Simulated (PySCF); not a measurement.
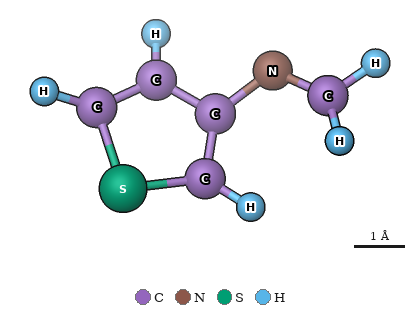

Figure 1. The input geometry (ball-and-stick view, seen at a tilt).

# Excited-state calculation of C5H5NS

System: C5H5NS, SMILES C=Nc1ccsc1.
Method: TDDFT CAM-B3LYP/def2-SVPD, vertical, gas phase, core orbitals frozen in the response (PySCF 2.14.0).

The geometry comes from this level: GFN2-xTB, normal-mode sample at 1000 K. It belongs to a series of runs on one base structure; here: normal-mode sample 5 at 1000 K.

**What the program printed**
```
coarse grid: 11216 points
cycle   1  E = -645.8330376322  dE =  1.059e+00  |g| = 3.465e-01  |ddm| = 5.563e+00
cycle   2  E = -645.8235862458  dE =  9.451e-03  |g| = 4.584e-01  |ddm| = 1.557e+00
cycle   3  E = -645.8711840345  dE = -4.760e-02  |g| = 7.550e-02  |ddm| = 8.909e-01
cycle   4  E = -645.8724052557  dE = -1.221e-03  |g| = 3.322e-02  |ddm| = 1.847e-01
cycle   5  E = -645.8726770237  dE = -2.718e-04  |g| = 8.264e-03  |ddm| = 8.304e-02
cycle   6  E = -645.8726948084  dE = -1.778e-05  |g| = 3.218e-03  |ddm| = 2.090e-02
cycle   7  E = -645.8726976631  dE = -2.855e-06  |g| = 1.422e-03  |ddm| = 7.607e-03
final grid: 105640 points
cycle   8  E = -645.9562495898  dE = -1.891e-05  |g| = 2.267e-03  |ddm| = 6.440e-02
cycle   9  E = -645.9562485169  dE =  1.073e-06  |g| = 3.076e-03  |ddm| = 1.082e-02
cycle  10  E = -645.9562511121  dE = -2.595e-06  |g| = 3.480e-04  |ddm| = 5.465e-03
cycle  11  E = -645.9562511385  dE = -2.633e-08  |g| = 1.805e-04  |ddm| = 8.988e-04
cycle  12  E = -645.9562511463  dE = -7.799e-09  |g| = 5.173e-05  |ddm| = 3.978e-04
cycle  13  E = -645.9562511469  dE = -6.771e-10  |g| = 1.910e-05  |ddm| = 1.653e-04
```

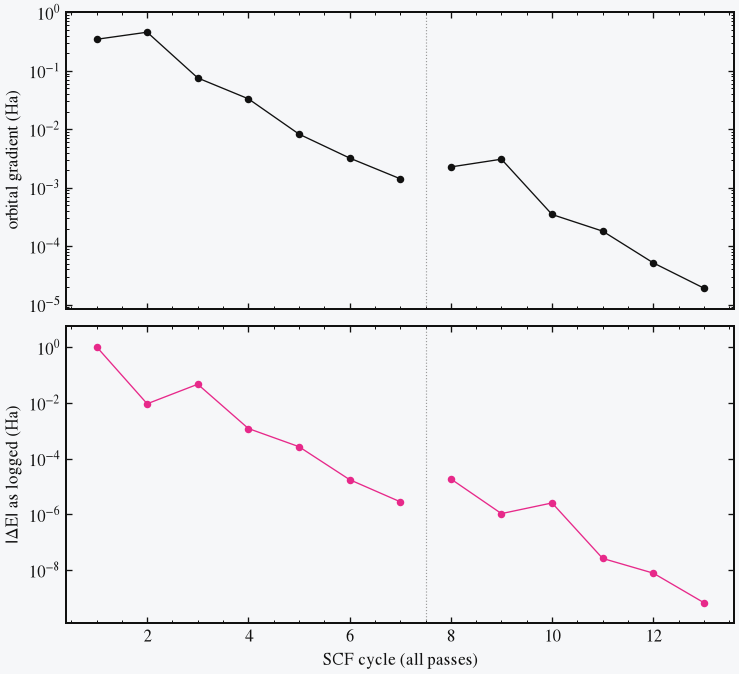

Figure 2. Convergence of the self-consistent field: orbital gradient and size of the energy change against the SCF cycle. The dotted line marks the change from a coarse to the final integration grid. The first 7 cycles use a coarse grid, the final grid takes over at cycle 8, and the field converges after 13 cycles in all.

```
converged SCF energy = -645.9562511469

Static polarisability (au): isotropic 90.991, principal 55.310 88.811 128.851

Singlet excitations
state   eV       nm        f      main configurations
  1   4.1024    302.2   0.09805   H->L 0.79, H-2->L 0.16
  2   4.8483    255.7   0.00910   H-1->L 0.66, H-2->L 0.19
  3   4.8660    254.8   0.07790   H-2->L 0.46, H->L+1 0.17, H-1->L 0.16
  4   5.5944    221.6   0.27508   H->L+1 0.73, H-1->L 0.13
  5   5.9121    209.7   0.01059   H->L+2 0.64, H->L+4 0.08

Triplet excitations (Tamm-Dancoff, eV): 2.6037 3.4946
```

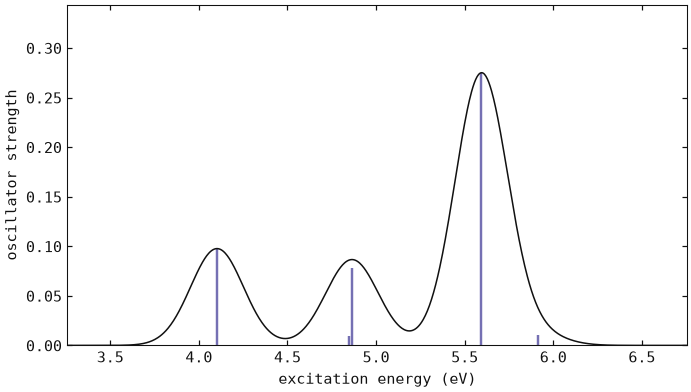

Figure 3. Computed excitations as sticks (degenerate states added up, dark ones marked on the axis), with a Gaussian envelope of 0.35 eV full width at half maximum, scaled to the tallest. Of the 5 states the lowest lies at 4.10 eV (f = 0.098); the strongest line is at 5.59 eV, or 222 nm (f = 0.275).

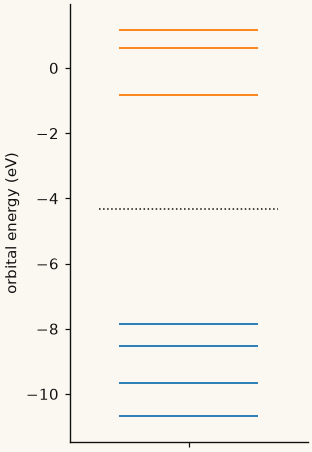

Figure 4. Orbital energies near the frontier; the dotted line parts filled from empty levels, and levels within 0.02 eV of each other stand side by side. Highest filled −7.84 eV, lowest empty −0.83 eV, 7.01 eV apart.

This output came from the following input.

**Input**
```
{"job": {"kind": "uv", "xc": "CAM-B3LYP", "basis": "def2-SVPD", "nstates": 5, "ntriplets": 2}, "charge": 0, "multiplicity": 1}
C      2.343262    -0.191999     0.078647
N      1.320632     0.007566    -0.769539
C      0.017808    -0.255092    -0.209108
C     -0.994282     0.353977    -0.916169
C     -2.235044     0.547943    -0.356184
S     -2.019064    -0.217336     1.287410
C     -0.431078    -0.785291     0.981318
H      2.437366    -0.390460     1.205500
H      3.396352    -0.110432    -0.422511
H     -0.859595     0.544641    -2.005499
H     -3.123945     1.336609    -0.352274
H      0.352005    -1.214168     1.633410
```

The first line tells a small driver script what to run in PySCF; the rest is the geometry in Å.

**Key numbers**

- outcome: converged
- total energy: −645.956251 hartree
- HOMO: −7.84 eV
- LUMO: −0.83 eV
- dipole moment: 1.52 D
- mean polarisability: 90.99 a.u.
- lowest singlet excitation: 4.10 eV
- hardware: 1 CPU thread, shared host
- wall time: 21 s
- peak memory: 0.84 GiB
